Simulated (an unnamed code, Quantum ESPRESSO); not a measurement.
# InAu in the L10 ordering: electron–phonon coupling with Quantum ESPRESSO

Wanted: phonons, linewidths and couplings of InAu in the L10 ordering from a second program. The first relaxation steps of the session are not shown, so no cell shown is the starting entry, unless a step says so.

Program: the unnamed code and Quantum ESPRESSO 7.5. Level of theory: DFT PBE, scalar-relativistic, plane waves, PAW, in the first sound run; inputs show where later runs differ. Results are calculated unless marked as measured.

The structure was built from a prototype and need not be the compound's stable phase.

## 1. The cell after earlier relaxation steps

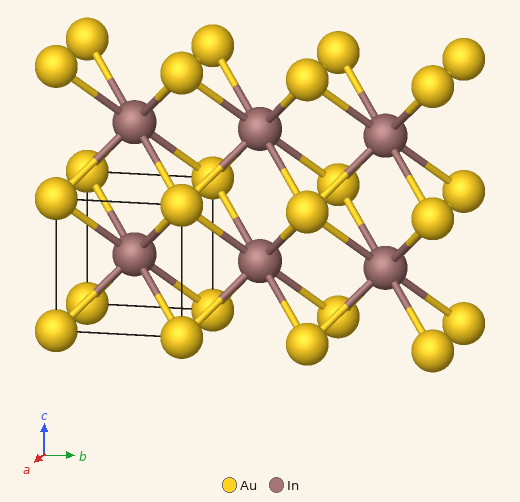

The starting structure, seen slightly off an axis (gold yellow, indium brown). 1×3×2 cells are drawn. Some periodic images of atoms are drawn too.

## 2. Tight relaxation

Phonons are second derivatives about the minimum, so the remaining forces must be small: the thresholds are tightened. Earlier relaxation steps are not shown.

Input file input.yaml:

```yaml
crystal:
  lattice:
    - [3.4560581317, 0.0, 0.0]
    - [0.0, 3.4560581317, 0.0]
    - [0.0, 0.0, 3.6201877023]
  atoms:
    - { symbol: Au, position: [0.0, 0.0, 0.0] }
    - { symbol: In, position: [0.5, 0.5, 0.5] }
kpoints:
  mp_grid: { grid: [10, 10, 8] }
hamiltonian:
  xc: pbe
scf:
  occupations: { method: methfessel_paxton, width: 0.2 }
output:
  forces: true
  stress: true
  eigenvalues: true
relax:
  adjacent_minimum: "off"
  f_tol: 0.001
  max_steps: 60
  cell: { stress_tol: 0.01 }
```

On the command line:

```
$ dft run input.yaml --threads 4 --pin off --max-ram 8192MiB --backend cpu --events-out ev --progress --plain --runs-dir out
```

Numbers of over 12 decimals in the logs are rounded to 6 here.

Output:

```text
[the first part of the log is left out]
  E_hartree    = 1284.979972
  E_xc         = -443.734313
  E_vxc        = -374.911943  (∫ρ·V_xc dr)
  E_paw        = -13860.346433  (= ΣΔE_a)
  E_vpaw       = -663.369498  (= ΣTr[D̂ρ^β])
  E_aug_tail   = 0.001421  (compensation charges beyond the density's cutoff)
  E_ewald      = -3897.521157
  E_smearing   = 0.000968  (= −TS)
  E_closure    = 0.000000  (closes the sum)
  Σ components = -18747.385215   (vs F -18747.385215, Δ=0.00e0)
--- Forces (eV/Å), atoms counted from 1 ---
  atom   1  Au     0.00000000     0.00000000     0.00000000
  atom   2  In     0.00000000     0.00000000     0.00000000
  max |Σ_I F_I| component: 1.26e-28 eV/Å
--- Stress (GPa, compression-positive) ---
       -0.000523       0.000000       0.000000
        0.000000      -0.000523       0.000000
        0.000000       0.000000       0.000049
  P = ⅓ Tr σ = -0.0003 GPa (-0.003 kbar)
--- Band table (eV; the first three rows and the last of 105) ---
  k-point 0: bands = ["-91.2488", "-42.6920", "-42.6798", "-42.6798", "-0.4063", "-0.3681", "-0.1629", "-0.1629", "-0.1467", "4.6651", "9.4747", "9.5253", "10.6082", "10.6082", "10.6918", "16.7660", "17.8240", "17.8240", "18.7666", "23.3266"]
  k-point 1: bands = ["-91.2488", "-42.6929", "-42.6797", "-42.6797", "-0.4027", "-0.3443", "-0.1689", "-0.1689", "-0.1446", "4.8730", "9.4782", "9.5539", "10.5122", "10.5122", "10.6870", "15.0699", "18.1812", "18.1812", "20.1512", "23.6165"]
  k-point 2: bands = ["-91.2488", "-42.6951", "-42.6796", "-42.6796", "-0.3940", "-0.2869", "-0.1834", "-0.1834", "-0.1394", "5.4896", "9.4869", "9.5315", "10.2990", "10.2990", "10.6755", "12.9451", "19.1713", "19.1713", "21.2477", "23.4013"]
  k-point 104: bands = ["-91.2484", "-42.6963", "-42.6898", "-42.6898", "-0.3263", "-0.3049", "-0.3049", "-0.0503", "-0.0236", "8.9174", "8.9483", "8.9483", "11.0512", "11.1999", "13.0778", "15.3438", "16.8592", "16.8592", "16.9528", "17.4307"]
--- Relaxed structure (3 steps of the walk, 3 accepted, 1 SCFs on fresh bases) ---
  F+E_penalty+E_count = -18747.38521548 eV   max|allowed force component| = 6.311e-29 eV/Å   (the final SCF, on the basis selected at the relaxed cell)
  cell:  # Å, volume = 43.2240 Å³
    - [3.457240, 0, 0.0]
    - [0, 3.457240, 0.0]
    - [0.0, 0.0, 3.616314]
  atoms:
    - { symbol: Au, position: [0.0, 0, 0.0] }
    - { symbol: In, position: [0.500000, 0.500000, 0.500000] }
```

Wall time 4 s (4 threads of Arm Neoverse V2, shared host); peak memory 0.42 GiB.

Relaxation path:

| step | energy less that of the first step (eV) | largest force component (eV/Å) | pressure (GPa) | volume (Å³) |
| --- | --- | --- | --- | --- |
| 1 | 0.0000 | 0.0000 | -0.02 | 43.24 |
| 2 | 0.0000 | 0.0000 | 0.01 | 43.22 |
| 3 | 0.0000 | 0.0000 | 0.00 | 43.22 |
| 4 | 0.0000 | 0.0000 | 0.00 | 43.22 |

The log counts 1 steps on a newly chosen plane-wave basis, not all of them marked here; energy and pressure can jump at such steps.

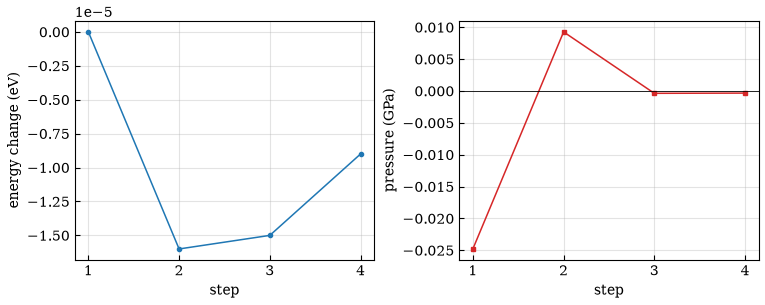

Energy and pressure along the relaxation.

| conventional cell, symmetrised | before | after | change |
| --- | --- | --- | --- |
| a (Å) | 3.456 | 3.457 | +0.0 % |
| b (Å) | 3.456 | 3.457 | +0.0 % |
| c (Å) | 3.620 | 3.616 | -0.1 % |
| volume (Å³/atom) | 21.62 | 21.61 | -0.0 % |

The relaxed structure:

```xyz
2
Lattice="3.4572 0.0000 0.0000 0.0000 3.4572 0.0000 0.0000 0.0000 3.6163" Properties=species:S:1:pos:R:3 pbc="T T T"
Au    0.0000    0.0000    0.0000
In    1.7286    1.7286    1.8082
```

This step gave:

* pressure: -3.32e-4 GPa
* volume per atom: 21.61 Å³
* metallic on mesh: yes
* gap on the k-mesh: 0 eV

The largest force is now zero by symmetry and the largest stress component 5.2e-4 GPa.

## 3. Ground state with pw.x

ph.x needs a tightly converged ground state on the same k mesh; the cell is that of the step before.

This step: DFT PBE, scalar-relativistic, plane waves, GBRV ultrasoft pseudopotentials (Quantum ESPRESSO 7.5).

Input file pw.in:

```
&CONTROL
  calculation = 'scf'
  prefix      = 'x'
  outdir      = './tmp'
  pseudo_dir  = './pseudo'
  tprnfor     = .true.
  tstress     = .true.
/
&SYSTEM
  ibrav       = 6
  celldm(1)   = 6.53323696
  celldm(3)   = 1.04601194
  nat         = 2
  ntyp        = 2
  ecutwfc     = 45.0
  ecutrho     = 360.0
  occupations = 'smearing'
  smearing    = 'mp'
  degauss     = 0.01469973
  nbnd        = 22
/
&ELECTRONS
  conv_thr    = 1.0d-11
  mixing_beta = 0.5
/
ATOMIC_SPECIES
 Au    196.9666  Au.upf
 In    114.8180  In.upf
ATOMIC_POSITIONS crystal
 Au     0.000000000   0.000000000   0.000000000
 In     0.500000000   0.500000000   0.500000000
K_POINTS automatic
 6 6 6 0 0 0
```

On the command line:

```
$ OMP_NUM_THREADS=1 mpirun -n 4 pw.x -nk 4 -in pw.in > pw.x.log
```

Output:

```text
Program PWSCF v.7.5

     This program is part of the open-source Quantum ESPRESSO suite
     for quantum simulation of materials; please cite
         "P. Giannozzi et al., J. Phys.:Condens. Matter 21 395502 (2009);
         "P. Giannozzi et al., J. Phys.:Condens. Matter 29 465901 (2017);
         "P. Giannozzi et al., J. Chem. Phys. 152 154105 (2020);
     in publications or presentations arising from this work. More details at

     G-vector sticks info
     --------------------
     sticks:   dense  smooth     PW     G-vecs:    dense   smooth      PW
     Sum        1225     609    193                33705    11877    2097

     Using Slab Decomposition

     bravais-lattice index     =            6
     lattice parameter (alat)  =       6.5332  a.u.
     unit-cell volume          =     291.6902 (a.u.)^3
     number of atoms/cell      =            2
     number of atomic types    =            2
     number of electrons       =        24.00
     number of Kohn-Sham states=           22
     kinetic-energy cutoff     =      45.0000  Ry
     charge density cutoff     =     360.0000  Ry
     scf convergence threshold =      1.0E-11
     mixing beta               =       0.5000
     number of iterations used =            8  plain     mixing
     Exchange-correlation=  SLA  PW   PBX  PBC
                           (   1   4   3   4   0   0   0)

     celldm(1)=   6.533237  celldm(2)=   0.000000  celldm(3)=   1.046012
     celldm(4)=   0.000000  celldm(5)=   0.000000  celldm(6)=   0.000000

     crystal axes: (cart. coord. in units of alat)
               a(1) = (   1.000000   0.000000   0.000000 )
               a(2) = (   0.000000   1.000000   0.000000 )
               a(3) = (   0.000000   0.000000   1.046012 )

     reciprocal axes: (cart. coord. in units 2 pi/alat)
               b(1) = (  1.000000  0.000000  0.000000 )
               b(2) = (  0.000000  1.000000  0.000000 )
               b(3) = (  0.000000  0.000000  0.956012 )

     PseudoPot. # 1 for Au read from file:
     ./pseudo/Au.upf
     Pseudo is Ultrasoft + core correction, Zval = 11.0
     Using radial grid of  985 points,  7 beta functions with:
                l(1) =   0
                l(2) =   0
                l(3) =   1
                l(4) =   1
                l(5) =   2
                l(6) =   2
                l(7) =   3
     Q(r) pseudized with  6 coefficients,  rinner =    1.900   1.900   1.900
                                                       1.900   1.900   1.900
                                                       1.900

     PseudoPot. # 2 for In read from file:
     ./pseudo/In.upf
     Pseudo is Ultrasoft + core correction, Zval = 13.0
     Using radial grid of  889 points,  6 beta functions with:
                l(1) =   0
                l(2) =   0
                l(3) =   1
                l(4) =   1
                l(5) =   2
                l(6) =   2
     Q(r) pseudized with  6 coefficients,  rinner =    1.400   1.400   1.400
                                                       1.400   1.400

     atomic species   valence    mass     pseudopotential
     Au               11.00   196.96660     Au( 1.00)
     In               13.00   114.81800     In( 1.00)

     16 Sym. Ops., with inversion, found

   Cartesian axes

     site n.     atom                  positions (alat units)
         1        Au     tau(   1) = (   0.0000000   0.0000000   0.0000000  )
         2        In     tau(   2) = (   0.5000000   0.5000000   0.5230060  )

     number of k points=    40  Methfessel-Paxton smearing, width (Ry)=  0.0147
                       cart. coord. in units 2pi/alat
        k(    1) = (   0.0000000   0.0000000   0.0000000), wk =   0.0092593
        k(    2) = (   0.0000000   0.0000000   0.1593353), wk =   0.0185185
        k(    3) = (   0.0000000   0.0000000   0.3186707), wk =   0.0185185
        k(    4) = (   0.0000000   0.0000000  -0.4780060), wk =   0.0092593
        k(    5) = (   0.0000000   0.1666667   0.0000000), wk =   0.0370370
        k(    6) = (   0.0000000   0.1666667   0.1593353), wk =   0.0740741
        k(    7) = (   0.0000000   0.1666667   0.3186707), wk =   0.0740741
        k(    8) = (   0.0000000   0.1666667  -0.4780060), wk =   0.0370370
        k(    9) = (   0.0000000   0.3333333   0.0000000), wk =   0.0370370
        k(   10) = (   0.0000000   0.3333333   0.1593353), wk =   0.0740741
        k(   11) = (   0.0000000   0.3333333   0.3186707), wk =   0.0740741
        k(   12) = (   0.0000000   0.3333333  -0.4780060), wk =   0.0370370
        k(   13) = (   0.0000000  -0.5000000   0.0000000), wk =   0.0185185
        k(   14) = (   0.0000000  -0.5000000   0.1593353), wk =   0.0370370
        k(   15) = (   0.0000000  -0.5000000   0.3186707), wk =   0.0370370
        k(   16) = (   0.0000000  -0.5000000  -0.4780060), wk =   0.0185185
[...]
k(   33) = (   0.3333333  -0.5000000   0.0000000), wk =   0.0370370
        k(   34) = (   0.3333333  -0.5000000   0.1593353), wk =   0.0740741
        k(   35) = (   0.3333333  -0.5000000   0.3186707), wk =   0.0740741
        k(   36) = (   0.3333333  -0.5000000  -0.4780060), wk =   0.0370370
        k(   37) = (  -0.5000000  -0.5000000   0.0000000), wk =   0.0092593
        k(   38) = (  -0.5000000  -0.5000000   0.1593353), wk =   0.0185185
        k(   39) = (  -0.5000000  -0.5000000   0.3186707), wk =   0.0185185
        k(   40) = (  -0.5000000  -0.5000000  -0.4780060), wk =   0.0092593

     Dense  grid:    33705 G-vectors     FFT dimensions: (  40,  40,  45)

     Smooth grid:    11877 G-vectors     FFT dimensions: (  27,  27,  30)

     Initial potential from superposition of free atoms

     starting charge      22.4999, renormalised to      24.0000
     Starting wfcs are   18 randomized atomic wfcs +    4 random wfcs

     Self-consistent Calculation

     iteration #  1     ecut=    45.00 Ry     beta= 0.50
     Davidson diagonalization with overlap
     ethr =  1.00E-02,  avg # of iterations =  6.4

     total energy              =    -247.78732973 Ry
     estimated scf accuracy    <       2.13077667 Ry

     iteration #  2     ecut=    45.00 Ry     beta= 0.50
     Davidson diagonalization with overlap
     ethr =  8.88E-03,  avg # of iterations =  2.0

     total energy              =    -248.39497509 Ry
     estimated scf accuracy    <       0.40924090 Ry

     iteration #  3     ecut=    45.00 Ry     beta= 0.50
     Davidson diagonalization with overlap
     ethr =  1.71E-03,  avg # of iterations =  2.1

     total energy              =    -248.47951392 Ry
[...]
Davidson diagonalization with overlap
     ethr =  6.12E-12,  avg # of iterations =  2.2

     total energy              =    -248.48101963 Ry
     estimated scf accuracy    <          4.7E-11 Ry

     iteration # 12     ecut=    45.00 Ry     beta= 0.50
     Davidson diagonalization with overlap
     ethr =  1.97E-13,  avg # of iterations =  4.3

     End of self-consistent calculation

          k = 0.0000 0.0000 0.0000 (  1455 PWs)   bands (ev):

    -2.3814  -2.3404  -2.1363  -2.1363  -2.1223   2.6894   7.4872   7.5413
     8.6188   8.6188   8.6982  14.7797  15.8329  15.8329  16.7828  21.3760
    21.7566  26.5144  27.0862  27.0862  27.7289  28.3569

          k = 0.0000 0.0000 0.1593 (  1471 PWs)   bands (ev):

    -2.3754  -2.3005  -2.1468  -2.1468  -2.1189   3.0578   7.4921   7.5811
     8.4578   8.4578   8.6893  12.3413  16.4586  16.4586  18.6253  21.6139
    22.6349  25.9899  26.0162  26.0988  26.0988  27.7528

          k = 0.0000 0.0000 0.3187 (  1466 PWs)   bands (ev):

    -2.3632  -2.2197  -2.1674  -2.1674  -2.1116   4.1381   7.2987   7.5019
     8.1720   8.1720   8.6714   9.9182  18.1137  18.1137  19.7293  21.3144
    22.9668  23.3475  23.3475  25.3431  26.5081  27.7602

          k = 0.0000 0.0000-0.4780 (  1502 PWs)   bands (ev):

    -2.3572  -2.1799  -2.1782  -2.1782  -2.1080   5.7896   5.7978   7.5069
     8.0432   8.0432   8.6624   9.2547  20.0736  20.0736  20.8914  20.9345
    20.9662  20.9662  21.1603  25.1230  27.7277  31.2709

          k = 0.0000 0.1667 0.0000 (  1474 PWs)   bands (ev):

    -2.3523  -2.3054  -2.1550  -2.1404  -2.1310   3.0902   7.5306   7.6206
     8.3940   8.5104   8.6104  13.0975  15.4885  16.5031  18.1238  21.4058
    23.7359  25.7599  25.8492  26.6686  26.8091  27.7092

          k = 0.0000 0.1667 0.1593 (  1484 PWs)   bands (ev):

    -2.3414  -2.2709  -2.1713  -2.1477  -2.1349   3.4525   7.5395   7.6945
     8.2083   8.4243   8.5841  12.8011  13.9230  17.0465  19.9581  22.3045
    22.9361  23.8106  25.7735  26.1626  27.3560  27.5831

          k = 0.0000 0.1667 0.3187 (  1479 PWs)   bands (ev):

    -2.3281  -2.2036  -2.1926  -2.1696  -2.1346   4.4931   7.2740   7.6793
     8.1554   8.2244   8.5781  10.3469  15.0858  18.5066  19.3227  21.1814
    23.3892  23.4830  24.7242  26.5384  27.6938  27.7618

          k = 0.0000 0.1667-0.4780 (  1486 PWs)   bands (ev):

    -2.3223  -2.2191  -2.1814  -2.1530  -2.1341   5.8046   6.2484   7.6731
     8.1289   8.3036   8.5785   9.2938  16.7362  17.2394  20.1007  21.2936
    21.4543  22.9323  24.7179  26.9799  27.7110  29.5057

          k = 0.0000 0.3333 0.0000 (  1482 PWs)   bands (ev):

[...]
22.7954  22.8206  23.8110  25.1972  27.7013  28.2901

          k = 0.0000 0.3333 0.1593 (  1485 PWs)   bands (ev):

[...]
22.8026  23.8044  24.2889  26.9380  27.6646  27.7933

          k = 0.0000 0.3333 0.3187 (  1482 PWs)   bands (ev):

[...]
23.3127  23.3167  26.3274  27.4297  27.5546  27.8263

          k = 0.0000 0.3333-0.4780 (  1474 PWs)   bands (ev):

[...]
22.6613  22.7204  26.6354  27.7663  27.8866  28.8789

          k = 0.0000-0.5000 0.0000 (  1478 PWs)   bands (ev):

[...]
20.3770  21.2351  21.3650  24.7965  27.7303  31.3343

          k = 0.0000-0.5000 0.1593 (  1488 PWs)   bands (ev):

[...]
21.6597  22.6435  23.7012  25.9101  27.7072  29.4281

          k = 0.0000-0.5000 0.3187 (  1494 PWs)   bands (ev):

[...]
22.6075  22.7337  26.3004  27.7133  28.1067  28.5171

          k = 0.0000-0.5000-0.4780 (  1488 PWs)   bands (ev):

[...]
22.4434  23.5333  25.8027  27.3376  27.6755  27.7802

          k = 0.1667 0.1667 0.0000 (  1474 PWs)   bands (ev):

[...]
k = 0.1667 0.1667 0.1593 (  1481 PWs)   bands (ev):

[...]
k = 0.1667 0.1667 0.3187 (  1484 PWs)   bands (ev):

[...]
k = 0.1667 0.1667-0.4780 (  1486 PWs)   bands (ev):

[...]
k = 0.1667 0.3333 0.0000 (  1488 PWs)   bands (ev):

[...]
k = 0.1667 0.3333 0.1593 (  1487 PWs)   bands (ev):

[...]
k = 0.1667 0.3333 0.3187 (  1490 PWs)   bands (ev):

[...]
k = 0.1667 0.3333-0.4780 (  1482 PWs)   bands (ev):

[...]
k = 0.1667-0.5000 0.0000 (  1510 PWs)   bands (ev):

[...]
k = 0.1667-0.5000 0.1593 (  1498 PWs)   bands (ev):

[...]
k = 0.1667-0.5000 0.3187 (  1490 PWs)   bands (ev):

[...]
k = 0.1667-0.5000-0.4780 (  1480 PWs)   bands (ev):

[...]
k = 0.3333 0.3333 0.0000 (  1504 PWs)   bands (ev):

[...]
k = 0.3333 0.3333 0.1593 (  1502 PWs)   bands (ev):

[...]
k = 0.3333 0.3333 0.3187 (  1492 PWs)   bands (ev):

[...]
k = 0.3333 0.3333-0.4780 (  1490 PWs)   bands (ev):

[...]
k = 0.3333-0.5000 0.0000 (  1508 PWs)   bands (ev):

[...]
k = 0.3333-0.5000 0.1593 (  1492 PWs)   bands (ev):

[...]
k = 0.3333-0.5000 0.3187 (  1486 PWs)   bands (ev):

[...]
k = 0.3333-0.5000-0.4780 (  1484 PWs)   bands (ev):

[...]
17.9227  18.1487  27.7284  32.0496  32.0743  32.6583

          k =-0.5000-0.5000 0.0000 (  1500 PWs)   bands (ev):

    -2.3537  -2.2271  -2.2271  -2.2129  -2.0036   6.0551   7.7812   8.2577
     8.2577   9.1783  10.1742  10.1742  11.8310  12.2062  19.4361  21.6413
    21.6413  22.6484  25.2640  26.8333  26.8333  27.7968

          k =-0.5000-0.5000 0.1593 (  1488 PWs)   bands (ev):

    -2.3408  -2.2401  -2.2401  -2.1657  -2.0026   6.2290   7.7565   7.7565
     8.0675   9.1834  11.0908  11.0908  11.9531  12.0086  18.0881  20.2133
    20.2133  20.2742  27.2986  27.8926  28.3464  28.3464

          k =-0.5000-0.5000 0.3187 (  1472 PWs)   bands (ev):

    -2.3150  -2.2659  -2.2659  -2.0713  -2.0009   6.6570   7.1777   7.1777
     8.7063   9.1937  11.4692  12.4776  12.9060  12.9060  16.4685  16.9921
    17.6989  17.6989  27.7258  31.3230  31.3231  31.4648

          k =-0.5000-0.5000-0.4780 (  1488 PWs)   bands (ev):

    -2.3025  -2.2791  -2.2791  -2.0240  -2.0002   6.9349   6.9667   6.9667
     9.0551   9.1988  11.0946  13.3586  14.9052  14.9052  14.9989  15.4292
    15.4292  15.9039  27.7319  32.7129  32.7212  32.7212

     the Fermi energy is    12.2662 ev

!    total energy              =    -248.48101963 Ry
     estimated scf accuracy    <          1.1E-12 Ry
     smearing contrib. (-TS)   =      -0.00052542 Ry
     internal energy E=F+TS    =    -248.48049421 Ry

     The total energy is F=E-TS. E is the sum of the following terms:
     one-electron contribution =     -28.47267378 Ry
     hartree contribution      =      38.64309846 Ry
     xc contribution           =    -100.00468502 Ry
     ewald contribution        =    -158.64623386 Ry

     convergence has been achieved in  12 iterations

     Forces acting on atoms (cartesian axes, Ry/au):

     atom    1 type  1   force =     0.00000000    0.00000000    0.00000000
     atom    2 type  2   force =     0.00000000    0.00000000    0.00000000

     Total force =     0.000000     Total SCF correction =     0.000000

     Computing stress (Cartesian axis) and pressure

          total   stress  (Ry/bohr**3)                   (kbar)     P=       -4.85
  -0.00003415   0.00000000   0.00000000           -5.02        0.00        0.00
   0.00000000  -0.00003415   0.00000000            0.00       -5.02        0.00
   0.00000000   0.00000000  -0.00003055            0.00        0.00       -4.49

     Writing all to output data dir ./tmp/x.save/ :
     XML data file, charge density, pseudopotentials, collected wavefunctions

   JOB DONE.
```

This step gave:

```
pressure : -0.4843 GPa
```

With these potentials, mesh and smearing the cell is at -0.48 GPa.

[end of part 1 of 6]

[Logs are printed without paths, hosts, clocks, repeated set-up lines and the standing remarks that a program may print on its own settings, such as how far it seeks lower states.]

[Hosts, paths, dates, database ids (printed as entryN), source tags and the programs' standing remarks are cut or masked in the printed files.]
